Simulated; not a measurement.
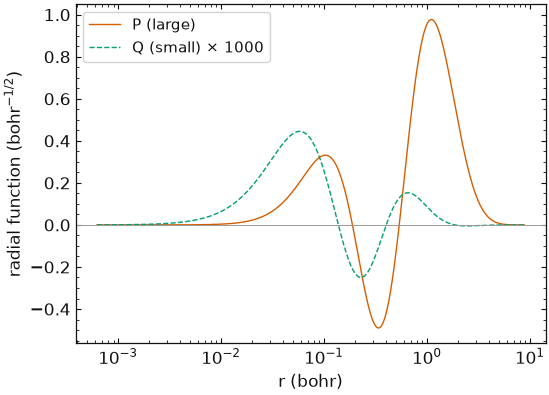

Fig. 1: The large and small radial components of the 5d3/2 spinor. The spinor has κ = 2: the large component has l = 2 and 2 radial nodes (r = 0.189 and 0.537 bohr), the small one has l = 1. The small component carries 3.0×10⁻⁶ % of the norm; ⟨r⟩ = 1.32 bohr and the eigenvalue is −45.4 eV.

**Atomic calculation for Tl³⁺**

System: the thallium ion Tl³⁺ in the configuration [Xe] 4f14 5d10. The speed of light is set to 13703.6 atomic units.
Method: Dirac Kohn-Sham, PBEsol, spin-unpolarised, spherical densities, point nucleus (the in-house radial solver).

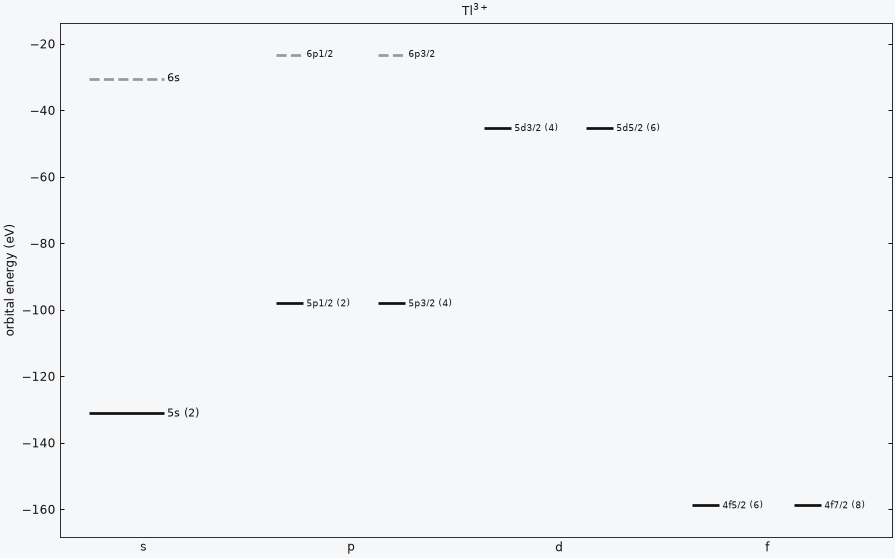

Fig. 2: The outer levels are drawn (occupations in brackets, the lower j at the left of each column, empty levels dashed). The highest occupied level is 5d5/2 at −45.4 eV. The highest 5 occupied levels, from the top down, are 5d5/2 (−45.4 eV), 5d3/2 (−45.4 eV), 5p3/2 (−98.1 eV), 5p1/2 (−98.1 eV), 5s (−131.2 eV). The lowest empty level drawn is 6s at −30.5 eV. Spin-orbit splittings: 6p 0.000187 eV, 5d 0.000234 eV, 5p 0.00152 eV, 4f 0.000491 eV.

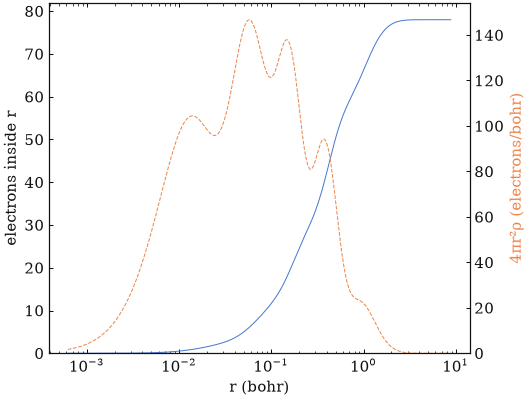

Fig. 3: The number of electrons inside radius r (solid) and the radial density 4πr²ρ (dashed). The count levels off at 78 electrons. Half of them lie within 0.363 bohr, 90 % within 1.20 bohr and 99 % within 2.12 bohr. The radial density has minima at 0.0242, 0.0983 and 0.267 bohr, where the count stands at 1.9, 11.5 and 30.6; these part the shells that the density resolves.

These pictures come from the run below.

### The input
```
Z 81
configuration [Xe] 4f14 5d10 6s0 6p0
relativity Dirac
functional pbe_sol,pbe_sol
spin unpolarised
j_filling average
nucleus point
c 13703.59991
```

Energies in input and log are in hartree, lengths in bohr.

The run was one of a batch that the task file lists, launched with:
```bash
python <driver script> task.json out
```

### The program's output
```
1s1/2   1   2.0000       -2829.69546364
2s1/2   1   2.0000        -476.10605105
2p1/2   1   2.0000        -458.31203505
2p3/2   1   4.0000        -458.30607679
3s1/2   1   2.0000        -113.56618949
3p1/2   1   2.0000        -105.11701276
3p3/2   1   4.0000        -105.11571007
3d3/2   1   4.0000         -89.33311605
3d5/2   1   6.0000         -89.33276342
4s1/2   1   2.0000         -25.50921291
4p1/2   1   2.0000         -21.82262713
4p3/2   1   4.0000         -21.82231595
4d3/2   1   4.0000         -15.02188860
4d5/2   1   6.0000         -15.02181428
4f5/2   1   6.0000          -5.83870422
4f7/2   1   8.0000          -5.83868616
5s1/2   1   2.0000          -4.82035978
5p1/2   1   2.0000          -3.60659822
5p3/2   1   4.0000          -3.60654227
5d3/2   1   4.0000          -1.66888041
5d5/2   1   6.0000          -1.66887183
6s1/2   1   0.0000          -1.12045328
6p1/2   1   0.0000          -0.85503856
6p3/2   1   0.0000          -0.85503169
Etot -18959.35253701675
Ekin 18954.735208336715
Encl -45060.112450271205
Eh 7496.625632609637
Exc -350.60092769190044
err 7.090931653823167e-09
it 14
```

### Orbitals

| orbital | occupation | energy (eV) | ⟨r⟩ (bohr) | outer maximum (bohr) |
| --- | --- | --- | --- | --- |
| 1s | 2 | −76999.9 | 0.01869 | 0.0124 |
| 2s | 2 | −12955.5 | 0.07864 | 0.0674 |
| 2p1/2 | 2 | −12471.3 | 0.06642 | 0.0522 |
| 2p3/2 | 4 | −12471.1 | 0.06642 | 0.0522 |
| 3s | 2 | −3090.3 | 0.1980 | 0.184 |
| 3p1/2 | 2 | −2860.4 | 0.1885 | 0.173 |
| 3p3/2 | 4 | −2860.3 | 0.1885 | 0.173 |
| 3d3/2 | 4 | −2430.9 | 0.1644 | 0.136 |
| 3d5/2 | 6 | −2430.9 | 0.1644 | 0.136 |
| 4s | 2 | −694.141 | 0.4340 | 0.408 |
| 4p1/2 | 2 | −593.824 | 0.4371 | 0.407 |
| 4p3/2 | 4 | −593.815 | 0.4371 | 0.407 |
| 4d3/2 | 4 | −408.766 | 0.4425 | 0.399 |
| 4d5/2 | 6 | −408.764 | 0.4425 | 0.399 |
| 4f5/2 | 6 | −158.879 | 0.4573 | 0.353 |
| 4f7/2 | 8 | −158.879 | 0.4573 | 0.353 |
| 5s | 2 | −131.169 | 0.9738 | 0.894 |
| 5p1/2 | 2 | −98.141 | 1.049 | 0.943 |
| 5p3/2 | 4 | −98.139 | 1.049 | 0.943 |
| 5d3/2 | 4 | −45.413 | 1.323 | 1.10 |
| 5d5/2 | 6 | −45.412 | 1.323 | 1.10 |
| 6s | 0 | −30.489 | 2.408 | 2.17 |
| 6p1/2 | 0 | −23.267 | 2.780 | 2.49 |
| 6p3/2 | 0 | −23.267 | 2.780 | 2.49 |

### Summary

- outcome: converged
- total energy: −18959.3525 hartree
- kinetic energy: 18954.7352 hartree
- electron–nucleus energy: −45060.1125 hartree
- Hartree energy: 7496.6256 hartree
- exchange–correlation energy: −350.600928 hartree
- radius at density 0.001 e/bohr³: 3.16 bohr
- SCF iterations: 14
- hardware: 1 thread of Intel Xeon, 108 GiB of memory available, shared host

### Remarks

The speed of light is 100 times its true value, so the relativistic shifts and splittings are not those of the real element.

Timing: the run behind this took 0.18 s on one thread of Intel Xeon Platinum 8488C. The machine was shared, so the time is rough.
